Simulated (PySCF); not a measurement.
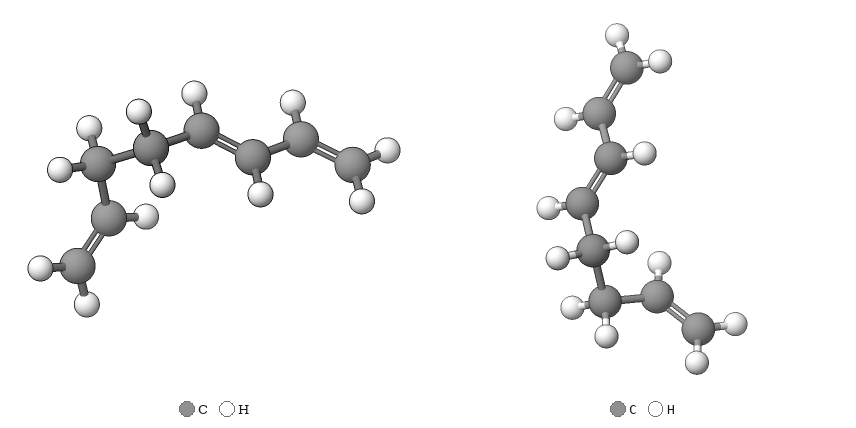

The same structure drawn twice, from different directions.

The computed structure is the end point of a GFN2-xTB optimisation. No frequency run is at hand to confirm it as a minimum.

Count the atoms of each element.

Answer. C₈H₁₂, 20 atoms: 8 carbon and 12 hydrogen.

Describe its rings.

Answer. It has no ring.

Name functional groups in it.

Answer. Among them: alkene.

How many bonds of each kind are drawn?

Answer. 12 C–H, 7 C–C.

Write the SMILES.

Answer. C=C/C=C/CCC=C

The parts below concern this one geometry. Atoms keep their numbers from picture to picture.

Shape

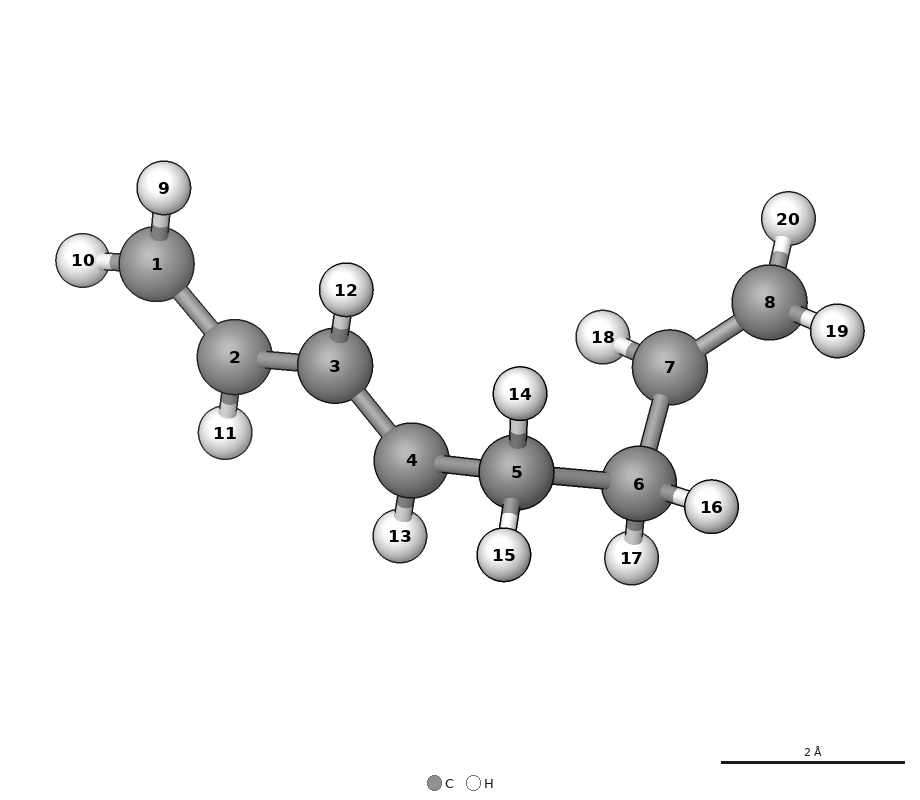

Numbered structure. No frequency run is at hand to confirm it as a minimum.

How are the neighbours of atom 1 arranged?

Answer. C1 has 3 neighbours (C2 at 1.33, H9 at 1.08, H10 at 1.08 Å); the arrangement is trigonal planar.

Describe the coordination of atom 7.

Answer. C7 has 3 neighbours (C6 at 1.49, C8 at 1.32, H18 at 1.08 Å); the arrangement is trigonal planar.

Describe the coordination of atom 8.

Answer. C8 has 3 neighbours (C7 at 1.32, H19 at 1.08, H20 at 1.08 Å); the arrangement is trigonal planar.

Describe the coordination of atom 5.

Answer. C5 has 4 neighbours (C4 at 1.49, C6 at 1.54, H14 at 1.09, H15 at 1.09 Å); the arrangement is tetrahedral.

What is the dihedral angle C1–C2–C3–C4?

Answer. 179° in size, that is anti.

Electronic properties

No frequency run is at hand to confirm it as a minimum. Level of theory: PBE0/def2-SVPD, gas phase (PySCF 2.14.0). Excitations: vertical, linear response.

Give the LUMO energy (Kohn–Sham orbital) at this level.

Answer. −0.70 eV.

Estimate the lowest vertical singlet excitation.

Answer. 5.61 eV.

What is the mean static polarisability?

Answer. 105.2 bohr³.

Estimate the HOMO energy (Kohn–Sham orbital).

Answer. −6.54 eV.

NMR shielding

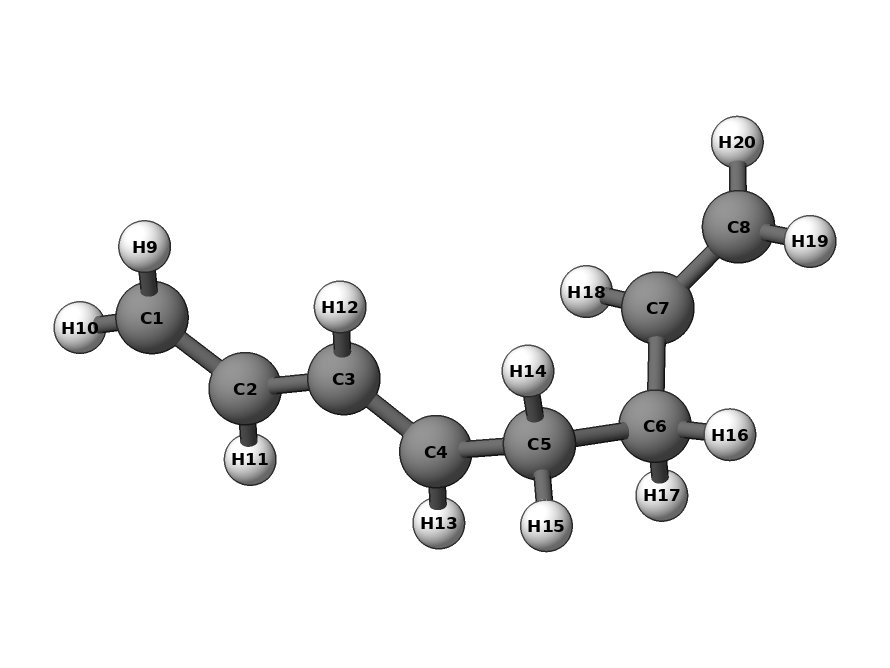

No frequency run is at hand to confirm it as a minimum. Method: GIAO PBE0/pcSseg-1 NMR shielding, non-relativistic, gas phase (PySCF 2.14.0). Principal shieldings σ11 ≤ σ22 ≤ σ33, span Ω = σ33 − σ11, skew κ = 3(σiso − σ22)/Ω.

Which C atom has the most anisotropic shielding?

Answer. C7, with a span of 253 ppm.

Give the shielding tensors of the C atoms.

```json
{"atom": "C1", "σ11": "−42.1", "σ22": "74.6", "σ33": "161.3", "σiso": "64.6", "Ω": "203.4", "κ": "−0.15"}
{"atom": "C2", "σ11": "−72.8", "σ22": "47.3", "σ33": "149.7", "σiso": "41.4", "Ω": "222.5", "κ": "−0.08"}
{"atom": "C3", "σ11": "−58.9", "σ22": "61.7", "σ33": "133.5", "σiso": "45.4", "Ω": "192.4", "κ": "−0.25"}
{"atom": "C4", "σ11": "−59.2", "σ22": "46.1", "σ33": "141.5", "σiso": "42.8", "Ω": "200.8", "κ": "−0.05"}
{"atom": "C5", "σ11": "135.2", "σ22": "148.4", "σ33": "158.4", "σiso": "147.4", "Ω": "23.2", "κ": "−0.14"}
{"atom": "C6", "σ11": "138.5", "σ22": "147.2", "σ33": "157.5", "σiso": "147.7", "Ω": "19.0", "κ": "0.08"}
{"atom": "C7", "σ11": "−88.4", "σ22": "41.1", "σ33": "164.6", "σiso": "39.1", "Ω": "253.0", "κ": "−0.02"}
{"atom": "C8", "σ11": "−44.1", "σ22": "86.1", "σ33": "156.9", "σiso": "66.3", "Ω": "201.0", "κ": "−0.30"}
```

Shieldings and span in ppm.

Dipole moment

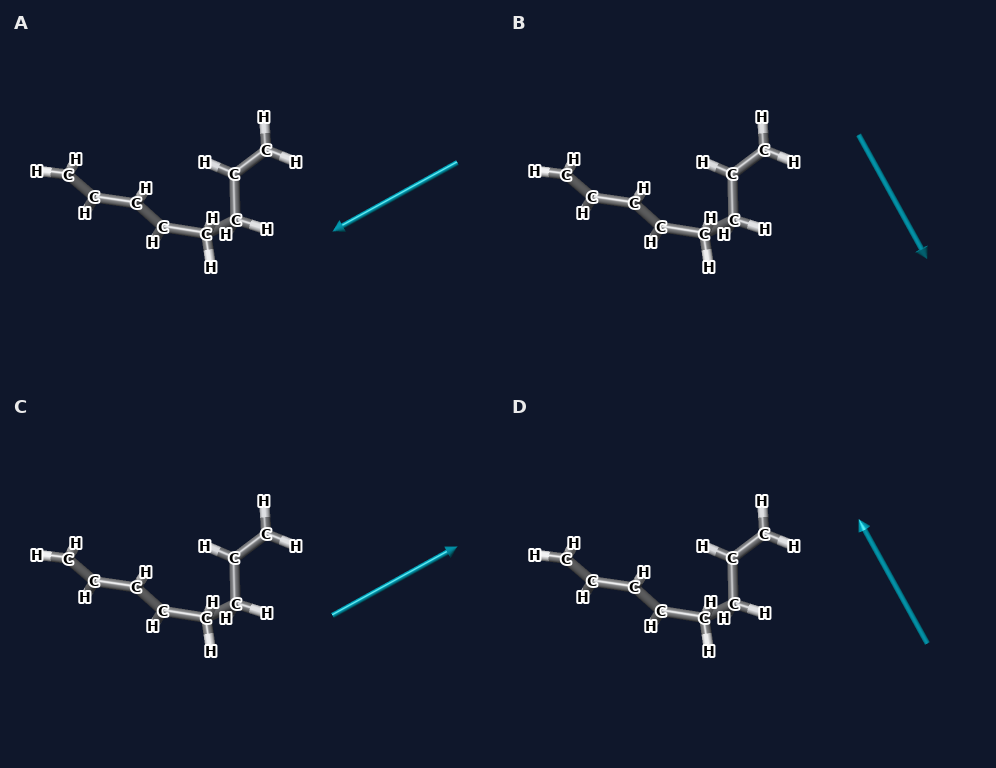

The same molecule four times, each with an arrow. No frequency run is at hand to confirm it as a minimum. Method: PBE0/def2-SVPD, gas phase (PySCF 2.14.0).

Which arrow points along the dipole moment, from the negative to the positive end?

Answer. B. The dipole moment is 0.59 D.

Wall time of the runs with 20 atoms in the input: PBE0/pcSseg-1 NMR shielding, 28 s; TDDFT PBE0/def2-SVPD, 45 s. They ran on one thread of Intel Xeon Platinum 8488C. This isn't a like-for-like benchmark. The hosts were shared, so the times are rough.
